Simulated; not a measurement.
# Which axis? Three views of Ti₂CN

Ti₂CN (space group P4/mmm, No. 123); a = 2.980 Å and c = 4.212 Å. The picture shows the structure after relaxing cell and atoms with LDA.

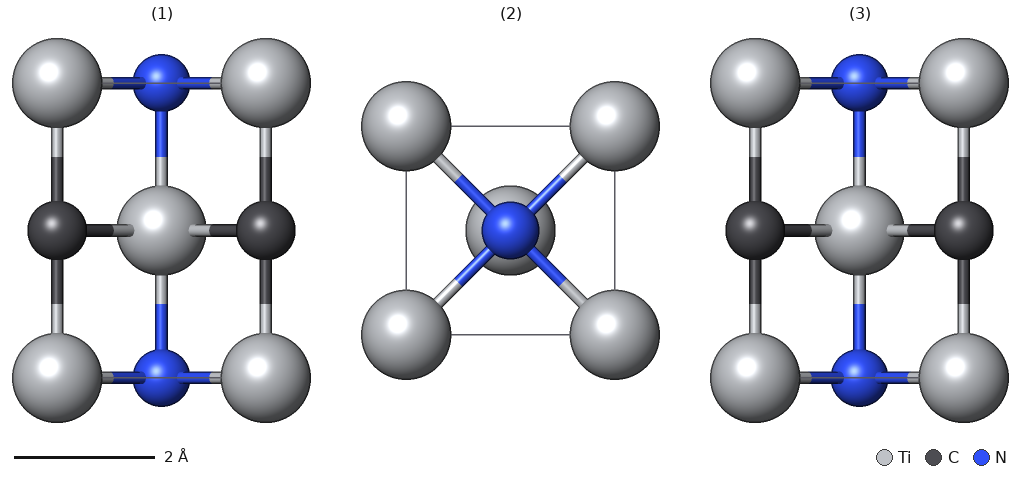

**Which panel looks down c?** Panel (2). Down c the outline of a tetragonal cell is a square, 2.98 Å on a side. The other two show rectangles of 2.98 by 4.21 Å.

Atoms that lie behind one another merge in such a view: the 15 balls drawn show at 9 places down a, 9 places down b and 5 places down c.

This arrangement was built for the calculation; it isn't taken from a measured crystal.

Run time: 12 s on 4 threads of Arm Neoverse V2, shared host (cell relaxation, LDA, Ti2CN, 8 atoms, k-mesh 10×10×10, cutoff 420 eV).
